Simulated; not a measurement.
**C3H7ClSi (SMILES ClC[SiH]1CC1): density, localisation and related maps**

Input

```
crystal:
  periodic: [false, false, false]
  atoms:
    - {symbol: Cl, position_ang: [-2.704905, 0.553087, 1.400367]}
    - {symbol: C, position_ang: [-0.923705, 0.421004, 1.504996]}
    - {symbol: Si, position_ang: [-0.263573, -0.640977, 0.110183]}
    - {symbol: C, position_ang: [1.419540, -0.274019, -0.550516]}
    - {symbol: C, position_ang: [0.244459, 0.165599, -1.461274]}
    - {symbol: H, position_ang: [-0.512823, 1.429495, 1.448030]}
    - {symbol: H, position_ang: [-0.689336, 0.009161, 2.486767]}
    - {symbol: H, position_ang: [-0.782851, -2.023638, 0.108801]}
    - {symbol: H, position_ang: [2.036548, -1.085345, -0.923235]}
    - {symbol: H, position_ang: [2.009843, 0.525281, -0.113216]}
    - {symbol: H, position_ang: [0.139059, -0.370791, -2.398553]}
    - {symbol: H, position_ang: [0.104545, 1.235842, -1.578248]}
basis:
  gaussian: {orbitals: def2-TZVPP}
hamiltonian: {xc: pbe0, dispersion: d4}
output: {orbitals: {seedname: orbitals}}
```

Command:

```sh
dft run in.yaml --threads 4 --pin off --events-out ev --progress --plain --max-ram 10444MiB
```

Geometry: PBE0-D4/def2-TZVP.

Computed with RKS PBE0-D4/def2-TZVPP.

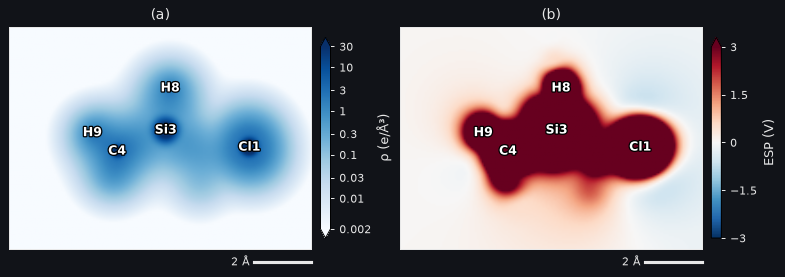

Figure 1. (a) total electron density; (b) electrostatic potential on the plane of atoms Si3, C4 and H9.

What do the fields say about this system?

The section cuts through Cl, Si, C and H sites. C–Si (1.85 Å): ρ at the midpoint is about 0.91 e/Å³. C–H (1.09 Å): ρ at the midpoint is about 2 e/Å³. Si–H (1.48 Å): ρ is about 0.83 e/Å³ halfway. In this plane, outside the dense part of the molecule, the potential is most negative (−0.6 V) near Cl1.

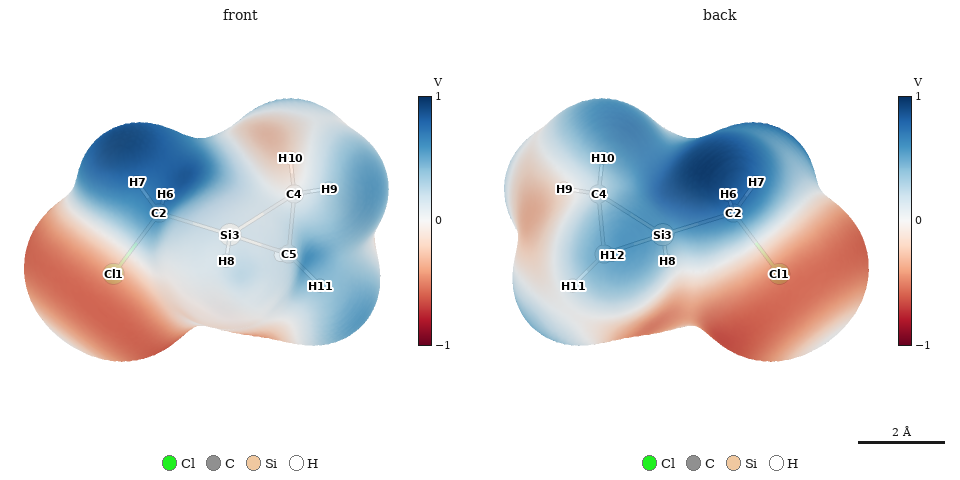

Figure 2. The molecular electrostatic potential painted on the density surface at 0.001 e/bohr³, seen from the front and from behind; the colour scale runs from red (negative) to blue (positive).

Describe the electrostatic potential map.

The most negative region (about −0.6 V, or −14 kcal/mol for a unit charge) lies over Cl1, the most positive (about +1.0 V, or +23 kcal/mol for a unit charge) over H6 and H7.

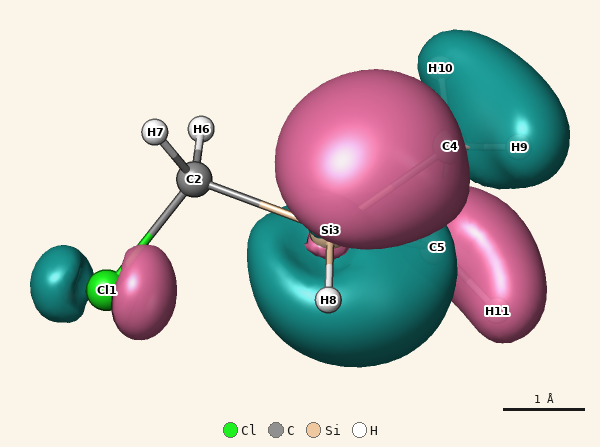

Figure 3. The HOMO at ±0.1 Å⁻³ᐟ² (teal and pink are the two phases), seen across its widest extent.

Describe this orbital and give its energy.

It lies mainly on Si3 (about 35 %), C4 (about 25 %) and C5 (about 20 %). Its energy is −6.99 eV.

Time and hardware: the PBE0-D4/def2-TZVPP single point behind this (12 atoms in its input) took 1.3 s (wall time) on 4 threads of AMD EPYC 9R45. The host was shared, and the program was a development build.
